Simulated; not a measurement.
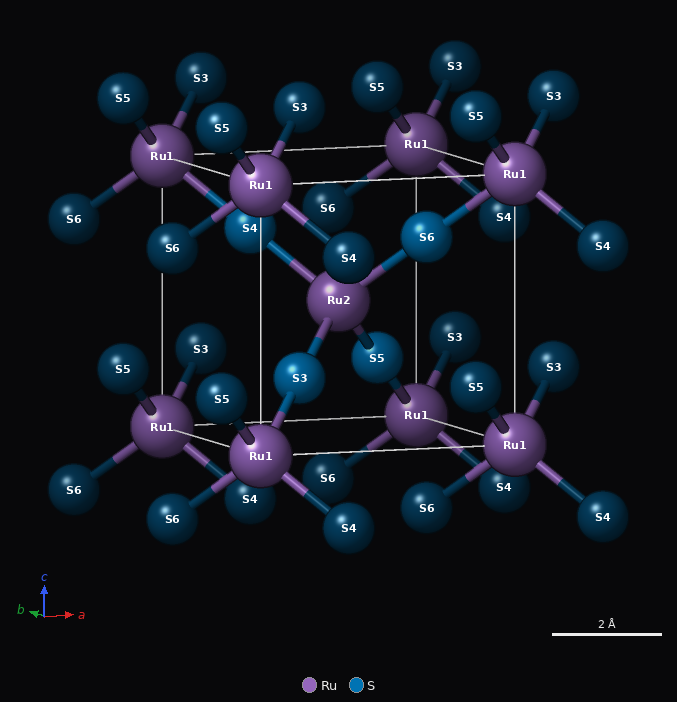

*The starting structure (ball-and-stick view of the cell of the calculation, seen slightly off an axis; neighbours outside the cell are drawn fainter; atoms are numbered from 1 in the order of the input).*

## Geometry relaxation of RuS2

RuS2 (Pn-3m, 6 atoms in the cell), computed with DFT, PBE, plane waves, PAW, no spin polarisation.

The structure was made by swapping elements on the sites of another compound; it need not be a known phase. Figures and captions count atoms from 1; the log counts them from 0 in places.

**The program's output**
```
scf.n_extra_bands = 32 over 28 filled bands (N_el = 56.0): the run solves 60 bands
Engine: dft, x86_64-unknown-linux-gnu
Pseudopotentials: kind: paw
Pseudopotential: Ru, paw, valence charge 16, recommended cutoff 420 eV (normal), Ru.paw
Pseudopotential: S, paw, valence charge 6, recommended cutoff 420 eV (normal), S.paw
Functional definition: PBE
  parameter kappa = 0.804
  parameter beta = 0.06672455060314922
  exchange = pbe_x(kappa = kappa, mu = beta*pi^2/3)
  correlation = pbe_c(beta = beta)
Crystal: 6 atoms, lattice volume = 128.364 Å³
Basis set: ecut = 420 eV, 2517 PW (Γ), exchange–correlation on 72×72×72 points (8 copies of the dense FFT grid, shifted against one another)
Bands: 60, of which v1, the nominal top of the filled ones, is band 28 counted from 1 (27 counted from 0)
Symmetry: 48 space group operations
Space group: Pn-3m (ITA 224), of the structure as read, at distance tolerance 5.0e-5 Å
k-points: 35 of 512
Non-local potential: Ru, projectors of the file, l = 0: 3, l = 1: 2, l = 2: 2, l = 3: 1
Non-local potential: S, projectors of the file, l = 0: 2, l = 1: 2, l = 2: 2
PAW form: soft (Blöchl's): semilocal exchange-correlation on the pseudo side does not see the compensation charge
PAW one-centre angular grid: Ru, 590 points (default); XC on 64 Gauss nodes
PAW one-centre angular grid: S, 110 points (default); XC on 64 Gauss nodes
Initial density: superposition of atomic densities (neutral atoms: chi_scale 0, normalization atom), corrected by the library's trained network
Initial wavefunctions: pseudopotential atomic-orbital guess
Functional: x = pbe(κ = 0.804, μ = 0.2195149727645171), c = pbe(β = 0.06672455060314922)
SCF iter   1: F=—  HF=-15364.826216 eV  |F-HF|=—  |Δ(HF+E_count)|=         —  Δρ=8.38e-3  dr2=1.54e-1  ethr=1.77e-3  ⟨swp⟩=5.4  Hψ=9043  notcnv=0  defer=646
preconditioner: auto → Kerker (q_TF=auto, 2.376 Å⁻¹)  [metal: Δε(μ)=0.015 eV  Ē_g=14.951 eV  σ=0.100 eV  W_gap=0.13  n_scr=26 (ndim 8)  ℏωp=20.7 eV  f_vac=0.000  D(μ)=4.49/eV (n_scr^D=32)]
SCF iter   2: F=—  HF=-15364.812318 eV  |F-HF|=—  |Δ(HF+E_count)|=   1.39e-2  S|Δr|=    0.00e0  Δρ=4.43e-3  dr2=4.24e-2  ethr=2.75e-4  ⟨swp⟩=1.0  Hψ=2415  notcnv=0  defer=674
SCF iter   3: F=—  HF=-15364.807049 eV  |F-HF|=—  |Δ(HF+E_count)|=   5.27e-3  S|Δr|=    0.00e0  Δρ=4.56e-4  dr2=3.70e-4  ethr=7.58e-5  ⟨swp⟩=1.3  Hψ=1275  notcnv=0  defer=674
SCF iter   4: F=—  HF=-15364.807009 eV  |F-HF|=—  |Δ(HF+E_count)|=   3.97e-5  S|Δr|=    0.00e0  Δρ=1.18e-4  dr2=1.37e-5  ethr=6.61e-7  ⟨swp⟩=2.1  Hψ=2163  notcnv=0  defer=674
SCF iter   5: F=—  HF=-15364.807602 eV  |F-HF|=—  |Δ(HF+E_count)|=   5.93e-4  S|Δr|=    0.00e0  Δρ=4.12e-5  dr2=3.04e-6  ethr=2.46e-8  ⟨swp⟩=1.3  Hψ=1286  notcnv=0  defer=674
SCF iter   6: F=—  HF=-15364.807604 eV  |F-HF|=—  |Δ(HF+E_count)|=   1.96e-6  S|Δr|=    0.00e0  Δρ=1.21e-5  dr2=1.81e-7  ethr=5.43e-9  ⟨swp⟩=2.0  Hψ=1822  notcnv=0  defer=674
SCF iter   7: F=-15364.807604 eV  HF=-15364.807604 eV  |F-HF|=2.88e-9  |Δ(HF+E_count)|=   1.30e-7  S|Δr|=    0.00e0  Δρ=2.07e-6  dr2=3.75e-9  ethr=1.79e-10  ⟨swp⟩=13.1  Hψ=12930  notcnv=0
SCF 1 converged in 7 iterations: F = -15364.807604 eV  dr2 = 3.75e-9
  greatest PAW one-centre occupation: 0.998 electrons in one spin orbital (limit 2), on the Ru atom at site 1 (counted from 0), in its partial waves of l = 0
relax step   1: F+E_penalty+E_count = -15364.80760385 eV  Δ(F+E_penalty+E_count) = +0.000e0 eV  max|allowed force component| = 1.156e-18 eV/Å  Δτ_max = 0.0000 Å  P = +0.017 GPa  Ω = 128.364 Å³  (7 SCF iters, dr2 threshold 1.00e-7 eV, accepted)
Initial density: handed on by an earlier stage of this run
Initial wavefunctions: pseudopotential atomic-orbital guess (no wavefunctions were taken with the density)
iter 1 solved again at ethr=4.46e-7 eV; its pass at ethr=3.10e-3 eV (dr2=2.50e-4 eV) is discarded
SCF iter   1: F=—  HF=-15364.807021 eV  |F-HF|=—  |Δ(HF+E_count)|=         —  Δρ=3.66e-6  dr2=9.06e-9  ethr=4.46e-7  ⟨swp⟩=5.9  Hψ=15763  notcnv=0  defer=2
eigensolver tolerance schedule: the retry pair's looser diagonalisation over-reported the residual by 27564.88 of it (diagonalisation noise at an unbounded share of the residual, at the tolerance the schedule requests for it); recorded, not acted on — ethr = c·dr2/N_el stays at c = 1.0e-1
preconditioner: auto → Kerker (q_TF=auto, 2.376 Å⁻¹)  [metal: Δε(μ)=0.032 eV  Ē_g=14.958 eV  σ=0.100 eV  W_gap=0.27  n_scr=26 (ndim 8)  ℏωp=20.7 eV  f_vac=0.000  D(μ)=4.76/eV (n_scr^D=32)]
SCF iter   2: F=—  HF=-15364.807604 eV  |F-HF|=—  |Δ(HF+E_count)|=   5.83e-4  S|Δr|=    0.00e0  Δρ=1.61e-6  dr2=4.26e-9  ethr=1.62e-11  ⟨swp⟩=3.3  Hψ=4099  notcnv=0  defer=2
SCF iter   3: F=—  HF=-15364.807604 eV  |F-HF|=—  |Δ(HF+E_count)|=  7.93e-10  S|Δr|=    0.00e0  Δρ=1.03e-6  dr2=1.82e-9  ethr=7.61e-12  ⟨swp⟩=1.1  Hψ=1843  notcnv=0  defer=2
SCF iter   4: F=—  HF=-15364.807604 eV  |F-HF|=—  |Δ(HF+E_count)|=   1.03e-9  S|Δr|=    0.00e0  Δρ=2.97e-7  dr2=1.14e-10  ethr=3.24e-12  ⟨swp⟩=2.0  Hψ=2466  notcnv=0  defer=2
SCF iter   5: F=-15364.807604 eV  HF=-15364.807604 eV  |F-HF|=2.91e-11  |Δ(HF+E_count)|=  1.82e-11  S|Δr|=    0.00e0  Δρ=1.48e-7  dr2=2.84e-11  ethr=1.00e-12  ⟨swp⟩=9.7  Hψ=8049  notcnv=0
SCF 2 converged in 5 iterations: F = -15364.807604 eV  dr2 = 2.84e-11
relax step   2: F+E_penalty+E_count = -15364.80760385 eV  Δ(F+E_penalty+E_count) = -1.128e-9 eV  max|allowed force component| = 2.217e-18 eV/Å  Δτ_max = 0.0000 Å  P = +0.017 GPa  Ω = 128.364 Å³  stress off target by 1.73e-2 GPa  SCF on the basis re-selected at this cell (its energy is not comparable with the rows above)  (5 SCF iters)
```

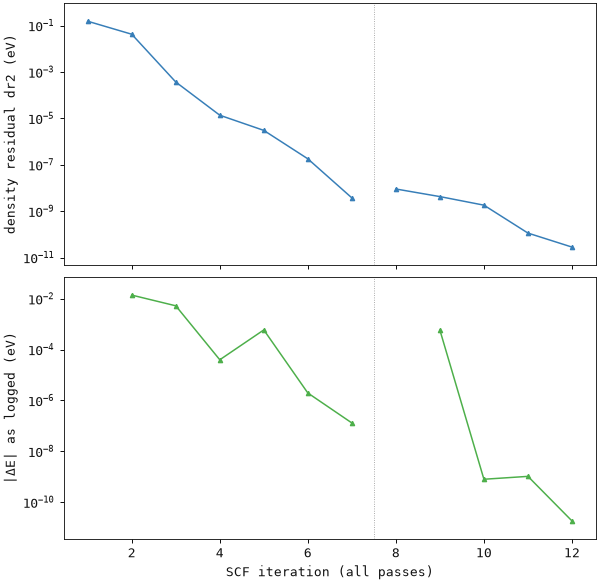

*Convergence of the self-consistent field: density residual dr2 and size of the energy change against the SCF iteration. The dotted lines part the SCF passes of the relaxation: geometry steps, rejected trials and re-solves on a re-selected basis.*

The passes take 7 and 5 iterations.

```
basis re-selected at this cell: Δ(F+E_penalty+E_count) = -1.128e-9 eV, ΔP = -0.000 GPa vs the last step (what re-selecting the basis moved, of the pressure what is left beyond the Pulay correction that the steps carried, after the strain that the cell walked since its last selection, with what the two solves' SCF thresholds leave and, on support functions, any second-order correction that the steps lacked; it is no measure of the basis error at this ecutwfc). This SCF's stress stands 1.73e-2 GPa from its target on what of the cell is left free (relax.cell.stress_tol is 5.00e-2 GPa) and its largest allowed force component is 2.22e-18 eV/Å (relax.f_tol is 1.00e-2 eV/Å): within both
SCF converged after 5 iterations
Stability not checked: this state was not tested for a lower state beside it, because cold or Methfessel-Paxton smearing, or corrected tetrahedra, fill the levels in a way that the test cannot read (fill_not_monotonic; see scf.lower_state_search)
Free energy (F): -15364.807604 eV
Harris-Foulkes:  -15364.807604 eV  (|F-HF|=2.91e-11)
Internal energy: -15364.807860 eV  (E = F + TS)
E sigma→0 (E₀):  -15364.807668 eV
Entropy (-TS):   0.000256 eV (0.043 meV/atom)
Fermi energy:    7.769085 eV
--- Per-component energies (eV) ---
  E_band       = -588.826449
  E_kinetic    = 1452.449826
  E_local      = -5422.832058  (includes V_loc(G=0)·N_el)
  E_nonlocal   = 802.196196
  E_hartree    = 1932.270325
  E_xc         = -764.005695
  E_vxc        = -820.723016  (∫ρ·V_xc dr)
  E_paw        = -9323.627670  (= ΣΔE_a)
  E_vpaw       = -464.458048  (= ΣTr[D̂ρ^β])
  E_aug_tail   = -0.000329  (compensation charges beyond the density's cutoff)
  E_ewald      = -4041.258454
  E_smearing   = 0.000256  (= −TS)
  E_closure    = -0.000000  (closes the sum)
  Σ components = -15364.807604   (vs F -15364.807604, Δ=0.00e0)
--- Forces (eV/Å), atoms counted from 1 ---
  atom   1  Ru     0.00000000    -0.00000000     0.00000000
  atom   2  Ru     0.00000000     0.00000000     0.00000000
  atom   3  S      0.00000000    -0.00000000     0.00000000
  atom   4  S      0.00000000     0.00000000     0.00000000
  atom   5  S      0.00000000    -0.00000000     0.00000000
  atom   6  S      0.00000000     0.00000000    -0.00000000
  max |Σ_I F_I| component: 1.45e-18 eV/Å
--- Stress (GPa, compression-positive) ---
        0.017272       0.000000       0.000000
        0.000000       0.017272       0.000000
        0.000000       0.000000       0.017272
  P = ⅓ Tr σ = 0.0173 GPa (0.173 kbar)
--- Band table (eV; the first three rows and the last of 35) ---
  k-point 0: bands = ["-65.5496", "-65.5491", "-35.6028", "-35.6028", "-35.6028", "-35.5973", "-35.5973", "-35.5973", "-6.1345", "-4.8163", "-4.8163", "-4.8163", "2.1466", "2.2826", "2.2826", "2.2826", "2.3045", "2.3045", "5.2221", "5.2221", "5.6760", "5.6760", "5.6760", "6.0220", "6.0220", "6.0220", "6.0970", "6.0970", "6.0970", "8.4798", "8.4798", "11.2353", "11.2353", "11.2353", "12.6001", "13.7668", "13.7668", "13.7668", "14.3794", "15.4055", "15.4055", "17.4891", "17.4891", "17.4891", "20.6615", "20.9190", "20.9190", "20.9190", "21.9188", "21.9188", "22.0782", "22.0782", "23.5825", "23.5825", "23.5825", "23.8784", "23.8784", "23.8784", "24.0012", "24.0012"]
  k-point 1: bands = ["-65.5495", "-65.5491", "-35.6027", "-35.6027", "-35.6027", "-35.5975", "-35.5973", "-35.5973", "-6.0891", "-4.8717", "-4.8178", "-4.8178", "2.1268", "2.2596", "2.2871", "2.2871", "2.3662", "2.3834", "4.8711", "5.1067", "5.4619", "5.4619", "5.7851", "6.0221", "6.0221", "6.0691", "6.3516", "6.3889", "6.3889", "8.4312", "8.4708", "10.9063", "10.9272", "10.9272", "12.9185", "13.8593", "14.1330", "14.1330", "14.6672", "15.4812", "15.5609", "17.2523", "17.5984", "17.5984", "20.6151", "20.6151", "20.6997", "20.7362", "21.3486", "21.5486", "21.6000", "22.0379", "22.7720", "22.7720", "23.7406", "23.7406", "23.9384", "24.1189", "24.1801", "24.1801"]
  k-point 2: bands = ["-65.5495", "-65.5492", "-35.6025", "-35.6025", "-35.6021", "-35.5982", "-35.5976", "-35.5976", "-5.9579", "-5.0268", "-4.8212", "-4.8212", "2.0764", "2.1991", "2.2968", "2.2968", "2.5496", "2.6367", "4.3035", "4.7321", "5.2835", "5.2835", "5.8579", "5.8579", "6.0300", "6.0800", "6.8596", "6.9712", "6.9712", "8.2871", "8.4921", "10.2785", "10.2785", "10.2816", "13.5597", "14.1056", "14.9469", "14.9469", "15.2115", "15.8437", "16.0153", "16.7531", "17.9074", "17.9074", "19.8283", "19.8623", "19.8623", "20.1419", "20.6857", "20.7144", "21.3983", "21.5950", "21.5950", "21.9282", "23.5398", "23.5398", "24.0722", "24.5564", "24.6916", "24.6916"]
  k-point 34: bands = ["-65.5495", "-65.5491", "-35.6023", "-35.6023", "-35.6023", "-35.5981", "-35.5981", "-35.5981", "-5.1597", "-5.1320", "-5.1320", "-5.1320", "1.7388", "2.2369", "2.2369", "2.2369", "3.2966", "3.2966", "3.2966", "3.9324", "3.9324", "5.2584", "5.2584", "6.1894", "6.1894", "6.1894", "6.9109", "6.9109", "6.9109", "9.8361", "9.8361", "10.9462", "10.9462", "10.9462", "14.2611", "14.2833", "14.2833", "14.2833", "16.6828", "16.6828", "16.6828", "17.0227", "17.0227", "17.0227", "17.2083", "19.4607", "19.4607", "19.4607", "19.6734", "19.6734", "21.3073", "21.3073", "21.3073", "22.3958", "22.3958", "22.3958", "22.9778", "22.9778", "24.5176", "24.8450"]
--- Relaxed structure (1 steps of the walk, 1 accepted, 1 SCFs on fresh bases) ---
  F+E_penalty+E_count = -15364.80760385 eV   max|allowed force component| = 2.217e-18 eV/Å   (the final SCF, on the basis selected at the relaxed cell)
  cell:  # Å, volume = 128.3638 Å³
    - [5.0444548603, 0.0, 0.0]
    - [0.0, 5.0444548603, 0.0]
    - [0.0, 0.0, 5.0444548603]
  atoms:
    - { symbol: Ru, position: [0.0, 0.0, 0.0] }
    - { symbol: Ru, position: [0.49999999999999994, 0.49999999999999994, 0.49999999999999994] }
    - { symbol: S, position: [0.24999999999999997, 0.24999999999999997, 0.24999999999999997] }
    - { symbol: S, position: [0.24999999999999997, 0.75, 0.75] }
    - { symbol: S, position: [0.75, 0.75, 0.24999999999999997] }
    - { symbol: S, position: [0.75, 0.24999999999999997, 0.75] }
```

**Trajectory as extended XYZ (Å, eV, eV/Å), 2 frames, from step=1 to step=2**
```
6
Lattice="5.0445 0.0000 0.0000 0.0000 5.0445 0.0000 0.0000 0.0000 5.0445" Properties=species:S:1:pos:R:3:forces:R:3 step=1 energy=-15364.80760 pressure_GPa=0.02
Ru    0.0000    0.0000    0.0000    0.0000   0.0000   0.0000
Ru    2.5222    2.5222    2.5222    0.0000   0.0000   0.0000
S     1.2611    1.2611    1.2611    0.0000   0.0000   0.0000
S     1.2611    3.7833    3.7833    0.0000   0.0000   0.0000
S     3.7833    3.7833    1.2611    0.0000   0.0000   0.0000
S     3.7833    1.2611    3.7833    0.0000   0.0000   0.0000
6
Lattice="5.0445 0.0000 0.0000 0.0000 5.0445 0.0000 0.0000 0.0000 5.0445" Properties=species:S:1:pos:R:3:forces:R:3 step=2 energy=-15364.80760 pressure_GPa=0.02
Ru    0.0000    0.0000    0.0000    0.0000   0.0000   0.0000
Ru    2.5222    2.5222    2.5222    0.0000   0.0000   0.0000
S     1.2611    1.2611    1.2611    0.0000   0.0000   0.0000
S     1.2611    3.7833    3.7833    0.0000   0.0000   0.0000
S     3.7833    3.7833    1.2611    0.0000   0.0000   0.0000
S     3.7833    1.2611    3.7833    0.0000   0.0000   0.0000
```

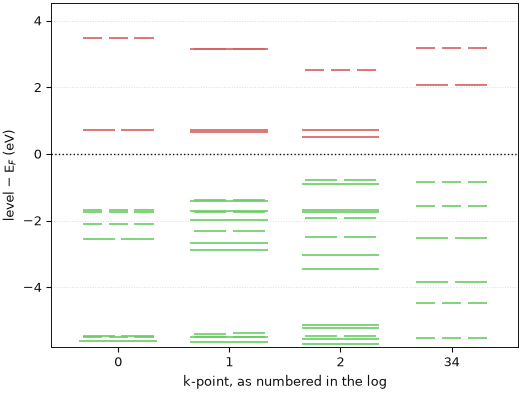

*Kohn–Sham levels near the Fermi level (dotted) at the few k-points that the log prints; levels within 0.02 eV of each other stand side by side.*

The system is metallic on the full mesh.

The run was set up as follows.

**Input file**
```yaml
crystal:
  lattice:
    - [5.0444548603, 0.0, 0.0]
    - [0.0, 5.0444548603, 0.0]
    - [0.0, 0.0, 5.0444548603]
  atoms:
    - { symbol: Ru, position: [0.0, 0.0, 0.0] }
    - { symbol: Ru, position: [0.5, 0.5, 0.5] }
    - { symbol: S, position: [0.25, 0.25, 0.25] }
    - { symbol: S, position: [0.25, 0.75, 0.75] }
    - { symbol: S, position: [0.75, 0.75, 0.25] }
    - { symbol: S, position: [0.75, 0.25, 0.75] }
basis:
  ecutwfc: 420
kpoints:
  mp_grid: { grid: [8, 8, 8] }
hamiltonian:
  xc: pbe
scf:
  occupations: { method: methfessel_paxton, width: 0.1 }
  n_extra_bands: 32
output:
  forces: true
  eigenvalues: true
  stress: true
relax:
  adjacent_minimum: "off"
  f_tol: 0.01
  max_steps: 80
  cell: { stress_tol: 0.05 }
```

Run as:
```bash
dft run input.yaml --threads 1 --pin off --max-ram 2560MiB --backend cpu --events-out ev --progress --plain --runs-dir out
```

**Results in brief**

```tsv
quantity	value
outcome	converged
space group (tolerance 0.01 Å)	Pn-3m (224)
electrons treated	56
free energy	−15364.8076 eV
Fermi energy	7.769 eV
gap on the k-point mesh	none (metallic)
pressure	0.02 GPa
final volume	128.36 Å³
largest force (length of the vector) at the end	under 0.001 eV/Å
final cell	a = 5.044 Å, b = 5.044 Å, c = 5.044 Å, α = 90.00°, β = 90.00°, γ = 90.00°
hardware	1 thread of AMD EPYC (Zen 3), 24 GiB of memory available, shared host
wall time	19 s
peak memory	0.57 GiB
```

**Notes**

Settings chosen away from the usual ones: scf.n_extra_bands set to 32; scf.occupations.method set to methfessel_paxton (from gaussian).
